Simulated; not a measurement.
Cl2F2H2In2 (SMILES [F][InH-]1[Cl+][InH-]([F])[Cl+]1)

The calculation's input:

```
crystal:
  periodic: [false, false, false]
  atoms:
    - {symbol: F, position_ang: [2.457488, -1.574551, 0.048101]}
    - {symbol: In, position_ang: [1.798913, 0.238346, 0.142559]}
    - {symbol: Cl, position_ang: [0.107511, 0.287888, -1.724380]}
    - {symbol: In, position_ang: [-1.815448, -0.032267, -0.127908]}
    - {symbol: F, position_ang: [-2.177003, -1.921555, -0.298543]}
    - {symbol: Cl, position_ang: [-0.132214, 0.020078, 1.746318]}
    - {symbol: H, position_ang: [2.629666, 1.696851, 0.312946]}
    - {symbol: H, position_ang: [-2.868923, 1.285220, -0.099093]}
basis:
  gaussian: {orbitals: def2-TZVPP}
hamiltonian: {xc: pbe0, dispersion: d4}
output: {orbitals: {seedname: orbitals}}
```

Launched as:

```sh
dft run in.yaml --threads 2 --pin off --events-out ev --progress --plain --max-ram 22528MiB --backend cuda --devices 0, --max-vram 18GiB
```

Geometry: PBE0-D4/def2-TZVP; core potentials replace the inner electrons of In.

All numbers below come from an electronic-structure code, RKS PBE0-D4/def2-TZVPP.

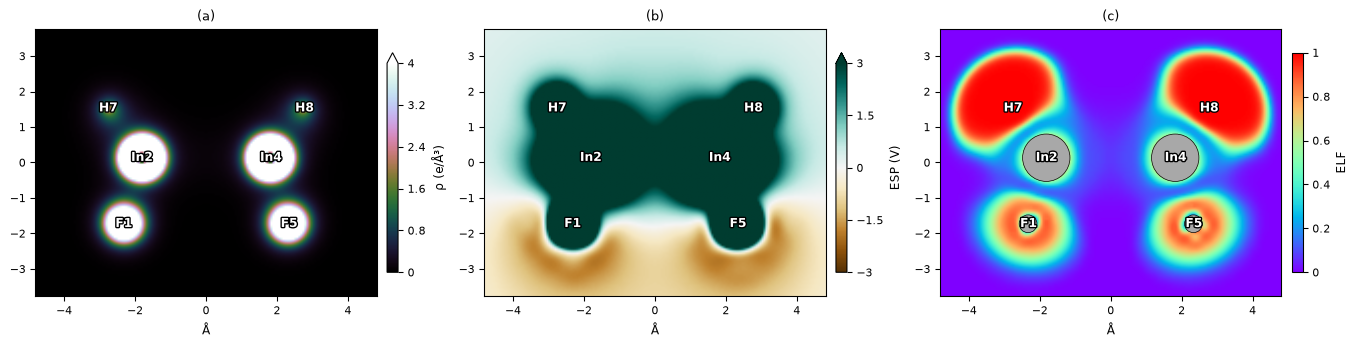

Figure 1. (a) electron density; (b) electrostatic potential; (c) ELF on the plane of atoms F5, In4 and H8. Grey discs cover the atomic cores in the ELF map.

Question: What does the map show?

Answer: The plane passes through F, In and H nuclei.
In–F (1.93 Å): ρ is about 0.84 e/Å³ halfway; the ELF peaks at about 0.85 in the valence shell of F, 0.5 Å from its nucleus, and drops to about 0.15 between the two atoms.
In–H (1.69 Å): the density is about 1.3 e/Å³ at the midpoint; the ELF climbs to about 1 towards the hydrogen.
The ELF also peaks beside F1 and F5, away from the bonds: lone-pair regions.
In this plane, outside the dense part of the molecule, the potential is most negative (−1.9 V) near F1 and F5.

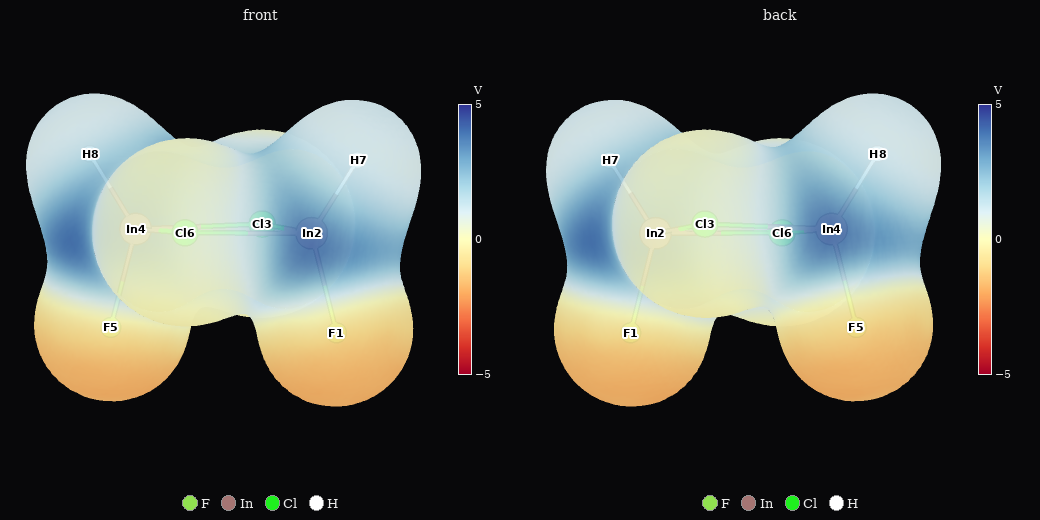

Figure 2. The electrostatic potential painted on the density surface at 0.004 e/bohr³, seen from the front and from behind; red is negative and blue positive.

Question: Which sites attract a positive test charge, and which a negative one?

Answer: A positive charge is drawn to the negative regions and a negative charge to the positive ones. The most negative region (about −1.8 V, or −42 kcal/mol for a unit charge) lies over F1 and F5, the most positive (about +4.0 V, or +92 kcal/mol for a unit charge) over In2 and In4.

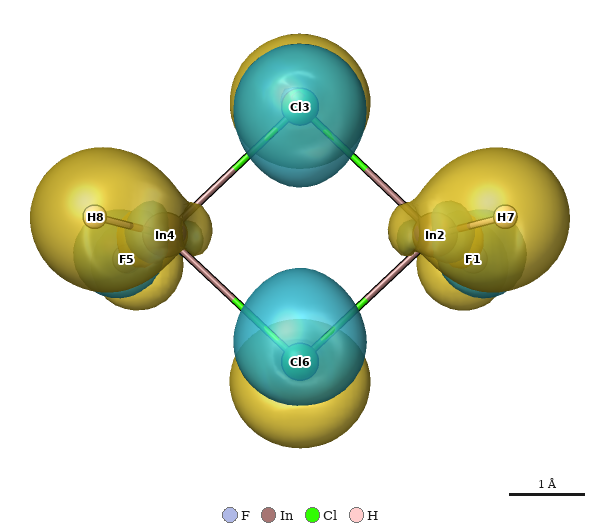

Figure 3. The HOMO−1 at ±0.1 Å⁻³ᐟ² (yellow and cyan are the two phases), seen from one side.

Question: What is the character of this orbital?

Answer: Its weight (Hirshfeld) is mainly on Cl3 (about 20 %), Cl6 (about 20 %), In4 (about 10 %), In2 (about 10 %), H8 (about 10 %) and H7 (about 10 %). Its energy is −9.72 eV.

Cost: the PBE0-D4/def2-TZVPP single point behind this (8 atoms in its input) took 1.9 s of wall time on one NVIDIA H100 GPU, with 2 threads of AMD EPYC 7R13. The host and GPU were shared, and the program was a development build.
